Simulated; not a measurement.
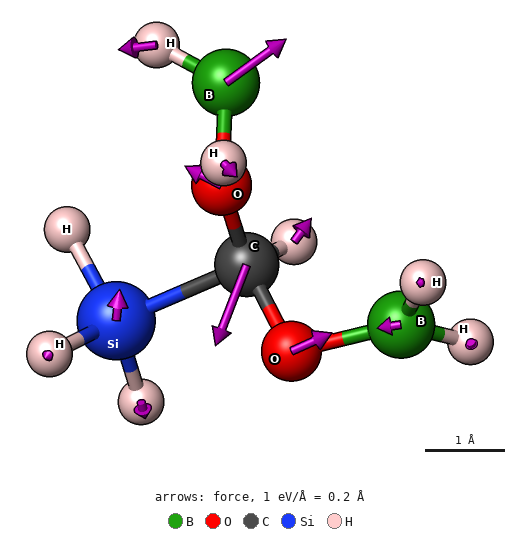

Starting geometry of CH8B2O2Si with the computed forces as purple arrows. Style: ball-and-stick. Shown at a tilt.

The run was meant to prepare an end point of a later path (hydrogen shift) calculation, from a guessed geometry; whether the relaxed structure still is that end point isn't judged here.

The calculation used an electronic-structure code, RKS B3LYP/6-31G*. (no spin polarisation; force threshold 0.02 eV/Å; at most 50 steps)

**Is this structure relaxed? If not, where do the atoms go?**

It isn't relaxed: the largest force vector, on the C atom, is 5.65 eV/Å. The final displacements have little in common with the starting forces (cosine between the two patterns −0.03). Over 39 accepted moves (42 points after the start) the energy falls by 317.2 kJ/mol. Largest force component: 5.4 eV/Å at the start, 0.01 eV/Å at the end. The line search rejected the trial steps at points 20, 22, 34 of the run, counted from 0. The forces were under the threshold at step 28 (counted from 0), but the run went on from there. The atom that moves furthest after the best rigid fit is an H atom (2.40 Å). Largest moves by element: H 2.40 Å, B 1.27 Å, O 0.85 Å, C 0.48 Å, Si 0.29 Å. Some distances before and after: B–O 1.461 → 1.711 Å, B–O 1.491 → 1.358 Å, B–H 1.132 → 1.242 Å, H–Si 1.414 → 1.482 Å. Bond angles that change, for instance: C–O–H 146.5° → 113.6°, O–B–H 123.4° → 94.9°, C–O–B 108.7° → 126.3°. Among other motions, groups turn about B–O by about 80°, C–O by about 50°.

Run time: the B3LYP/6-31G* relaxation behind this (14 atoms in its input) needed 80 s (wall time) on 2 threads of AMD EPYC 9R45 (Zen 5), with a peak memory of 0.28 GiB. Command: `dft run input.yaml --threads 2 --pin off --max-ram 3072MiB --backend cpu --events-out ev --progress --plain --runs-dir out`. The host was shared with other jobs. The program was a development build.
